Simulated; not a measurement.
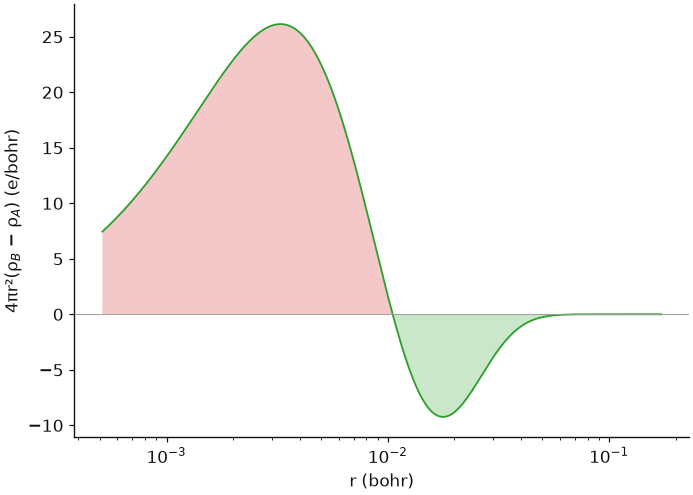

Two nuclei with the same 2 electrons, 1s2, were computed: Cf⁹⁶⁺; Sg¹⁰⁴⁺. All numbers are computed, not measured: Dirac Kohn-Sham, PBEsol, spin-unpolarised, spherical densities, finite nucleus (the in-house radial solver).

The plot shows the radial density of run B less that of run A; on the logarithmic r axis, areas aren't charges.

Q: Assign A and B and describe the change of the density.

Answer: A is Cf⁹⁶⁺; B is Sg¹⁰⁴⁺. B holds 0.16 electrons more than A where the difference is positive (most at r = 0.0033 bohr) and 0.16 electrons fewer where it is negative (most at r = 0.018 bohr), with no net change. The larger nuclear charge draws every shell in.

Two timed runs behind this took 0.02 s of wall time each, on one thread of Arm Neoverse V2. The hosts were shared, so the times are rough.
